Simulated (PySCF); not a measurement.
# C3H11F2NO2Si2: NMR shielding calculation

C3H11F2NO2Si2, SMILES CO[Si@H](F)N[Si@](C)(F)OC, computed with GIAO PBE0/6-31G* NMR shielding, non-relativistic, gas phase (PySCF 2.14.0).

The geometry comes from this level: GFN2-xTB. Figures and captions count atoms from 1; the log counts them from 0 in places.

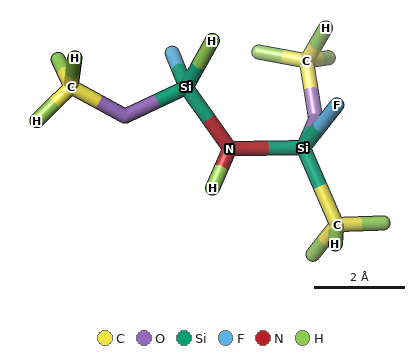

*The structure (stick view, seen at a tilt).*

The input
```
{"job": {"xc": "PBE0", "basis": "6-31G*", "kind": "nmr", "pop": true}, "charge": 0, "multiplicity": 1}
C      3.852563    -0.869227    -0.699322
O      2.614627    -0.233492    -0.831805
Si     1.400610    -0.232103     0.226730
F      1.014386    -1.765479     0.576647
N      0.135832     0.508179    -0.651561
Si    -1.426385     0.900194    -0.031755
C     -2.444007     1.870276    -1.277277
F     -1.125478     1.790039     1.296085
O     -2.327924    -0.343485     0.440529
C     -2.121838    -1.294769     1.456142
H      3.725850    -1.910145    -0.397245
H      4.464875    -0.358842     0.046973
H      4.354599    -0.829927    -1.666126
H      1.692286     0.327367     1.531613
H      0.378629     0.863053    -1.559875
H     -3.416937     2.114600    -0.867669
H     -1.946691     2.799387    -1.531505
H     -2.600178     1.311209    -2.192143
H     -1.316596    -1.974241     1.179796
H     -1.865979    -0.803327     2.395606
H     -3.051162    -1.852325     1.573973
```

The first line tells a small driver script what to run in PySCF; the rest is the geometry in Å.

Run on 1 CPU thread, shared host.

Command:
```bash
OMP_NUM_THREADS=1 python <driver script> task.json out
```

The program's output
```
coarse grid: 18736 points
cycle   1  E = -1104.0631817213  dE =  1.201e+00  |g| = 1.148e+00  |ddm| = 4.112e+00
cycle   2  E = -1103.8475948534  dE =  2.156e-01  |g| = 1.596e+00  |ddm| = 2.062e+00
cycle   3  E = -1104.3023937220  dE = -4.548e-01  |g| = 1.232e-01  |ddm| = 1.260e+00
cycle   4  E = -1104.3050323317  dE = -2.639e-03  |g| = 5.161e-02  |ddm| = 1.215e-01
cycle   5  E = -1104.3055601627  dE = -5.278e-04  |g| = 1.081e-02  |ddm| = 4.221e-02
cycle   6  E = -1104.3055837907  dE = -2.363e-05  |g| = 3.406e-03  |ddm| = 1.082e-02
cycle   7  E = -1104.3055864546  dE = -2.664e-06  |g| = 3.953e-04  |ddm| = 2.825e-03
final grid: 173184 points
cycle   8  E = -1104.2301009348  dE = -1.816e-05  |g| = 1.207e-02  |ddm| = 1.886e-02
cycle   9  E = -1104.2300774682  dE =  2.347e-05  |g| = 1.645e-02  |ddm| = 1.911e-02
cycle  10  E = -1104.2301319008  dE = -5.443e-05  |g| = 1.609e-03  |ddm| = 1.130e-02
cycle  11  E = -1104.2301324789  dE = -5.781e-07  |g| = 9.067e-05  |ddm| = 1.337e-03
cycle  12  E = -1104.2301324801  dE = -1.255e-09  |g| = 6.116e-05  |ddm| = 1.262e-04
cycle  13  E = -1104.2301324807  dE = -5.994e-10  |g| = 2.032e-05  |ddm| = 5.531e-05
```

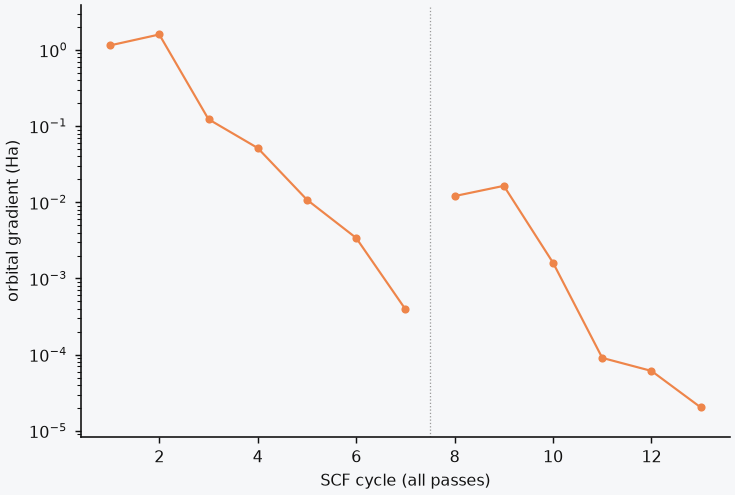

*Convergence of the self-consistent field: orbital gradient against the SCF cycle. The dotted line marks the change from a coarse to the final integration grid.*

The first 7 cycles use a coarse grid, the final grid takes over at cycle 8, and the field converges after 13 cycles in all.

```
converged SCF energy = -1104.2301324807

GIAO shielding tensors (ppm)
atom      isotropic    diamagn.    paramagn.     s11        s22        s33       span
  0 C      147.129     239.674     -92.544    121.554    125.990    193.844     72.291
  1 O      311.003     396.776     -85.773    248.553    328.807    355.649    107.095
  2 Si     440.611     883.619    -443.008    417.433    440.943    463.456     46.024
  3 F      314.659     473.067    -158.408    272.997    290.138    380.842    107.844
  4 N      217.309     328.955    -111.646    189.126    200.078    262.723     73.597
  5 Si     438.934     882.257    -443.324    411.140    437.891    467.770     56.630
  6 C      199.233     252.710     -53.477    193.591    196.225    207.884     14.293
  7 F      328.825     471.583    -142.758    285.803    320.245    380.427     94.624
  8 O      302.729     390.264     -87.535    247.781    325.363    335.043     87.262
  9 C      146.724     247.475    -100.751    121.305    126.162    192.703     71.398
 10 H       28.432      27.087       1.345     23.421     26.960     34.917     11.495
 11 H       28.558      26.796       1.762     24.014     26.337     35.322     11.307
 12 H       28.631      27.347       1.284     24.160     26.545     35.187     11.027
 13 H       27.005      32.647      -5.642     23.092     25.379     32.543      9.450
 14 H       31.215      33.766      -2.550     23.509     30.740     39.397     15.888
 15 H       32.403      28.669       3.734     27.531     29.849     39.829     12.298
 16 H       32.751      30.394       2.357     28.014     30.702     39.536     11.522
 17 H       32.544      31.038       1.507     28.134     30.506     38.993     10.859
 18 H       28.067      31.295      -3.227     22.302     28.891     33.009     10.708
 19 H       28.515      30.629      -2.115     24.609     26.235     34.700     10.091
 20 H       28.649      29.213      -0.564     23.921     26.726     35.301     11.380
```

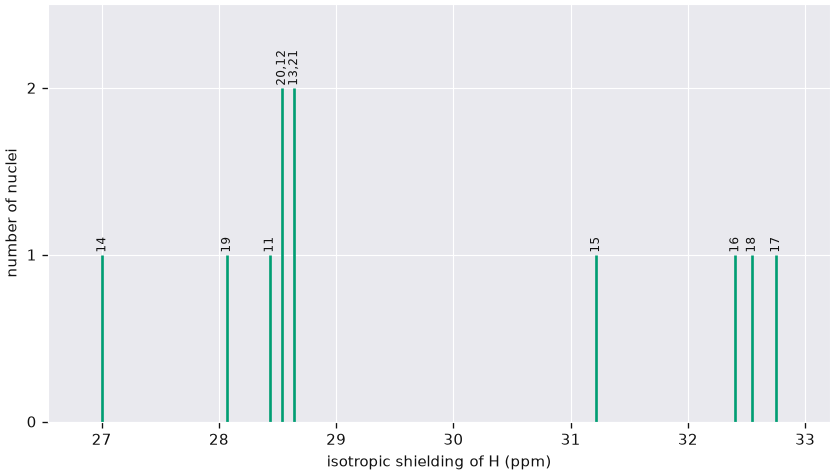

*Isotropic shieldings of the hydrogen nuclei in this fixed geometry, labelled by atom number; shielding grows to the right, so chemical shift grows to the left.*

The least shielded is H14 (27.0 ppm), the most shielded H17 (32.8 ppm).

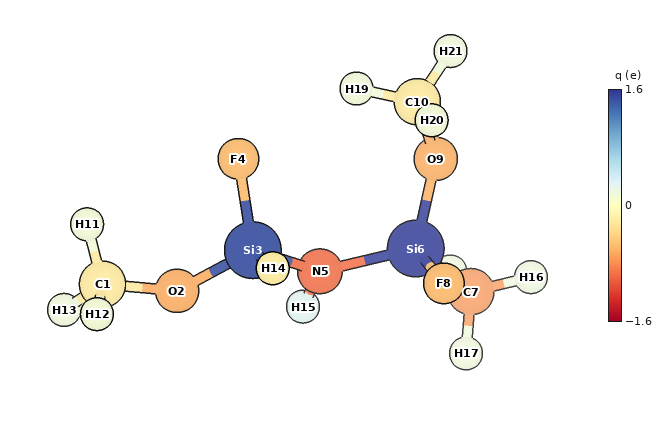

*IAO charges, as the colour of each atom (ball-and-stick view, seen at a tilt; atoms are numbered from 1 in the order of the input).*

By element: C −0.76 to −0.20, O −0.64, Si +1.46 to +1.55, F −0.54, N −0.97 and H −0.17 to +0.29 e.

Key numbers

- outcome: converged
- total energy: −1104.230132 hartree
- HOMO: −7.68 eV
- LUMO: 1.39 eV
- dipole moment: 1.84 D
- isotropic shielding, C: 146.7 to 199.2 ppm
- isotropic shielding, O: 302.7 to 311.0 ppm
- isotropic shielding, Si: 438.9 to 440.6 ppm
- isotropic shielding, F: 314.7 to 328.8 ppm
- isotropic shielding, N: 217.3 ppm
- wall time: 35 s
- peak memory: 0.91 GiB

Hardware used: one thread of Arm Neoverse V1. The machine was shared with other jobs.
